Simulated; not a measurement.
```yaml
atoms:
  - { symbol: C, position_ang: [-1.5612, 0.7315, 0.3728] }
  - { symbol: N, position_ang: [0.9727, -0.5447, 1.5680] }
  - { symbol: N, position_ang: [1.2634, 1.4640, -0.6081] }
  - { symbol: N, position_ang: [0.3843, -1.3816, -1.3178] }
  - { symbol: W, position_ang: [0.4224, 0.0514, 0.0102] }
  - { symbol: H, position_ang: [-2.1803, -0.0981, 0.7520] }
  - { symbol: H, position_ang: [-1.5771, 1.5415, 1.1183] }
  - { symbol: H, position_ang: [-2.0047, 1.1140, -0.5612] }
  - { symbol: H, position_ang: [1.5491, -0.5790, 2.4021] }
  - { symbol: H, position_ang: [1.9525, 2.2085, -0.6175] }
  - { symbol: H, position_ang: [0.4299, -2.3699, -1.0848] }
  - { symbol: H, position_ang: [0.5923, -1.2451, -2.3032] }
```

Geometry: PBE0-D4/def2-SVP; core potentials replace the inner electrons of W.

Level of theory: isolated molecule in a Gaussian basis; Kohn-Sham density functional theory, functional PBE0.

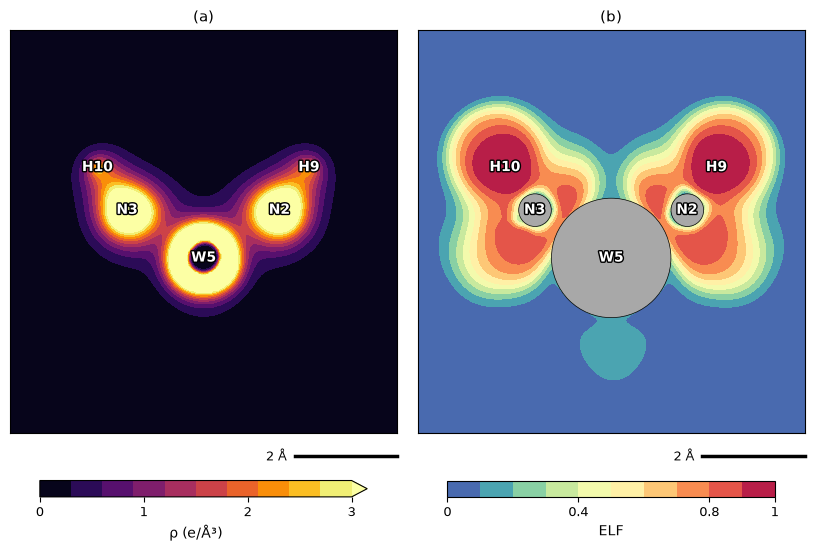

CH$_{7}$N$_{3}$W (SMILES [CH3][W](=[NH])(=[NH])[NH2]). (a) electron density; (b) ELF on the plane of atoms W5, N3 and H10. Grey discs cover the atomic cores in the ELF map.

What do the fields say about this system?

- Atoms in the plane: N, W and H.
- W–N (1.76 Å): ρ is about 1.6 e/Å³ halfway; the ELF peaks at about 0.75 in the valence shell of N, 0.5 Å from its nucleus, and drops to about 0.30 between the two atoms.
- N–H (1.01 Å): ρ at the midpoint is about 2.9 e/Å³; the ELF climbs to about 1 towards the hydrogen, as it does in any bond to H (a covalent bond by its length).

Time and hardware: the run behind this (12 atoms in its input) took 8.1 s on 2 threads of Intel Xeon at 2.6 GHz (Ice Lake). The command was `dft run input.yaml --threads 2 --pin off --max-ram 5220MiB --events-out events.jsonl --progress --plain --runs-dir runs`. The host was shared, and the program was a development build.
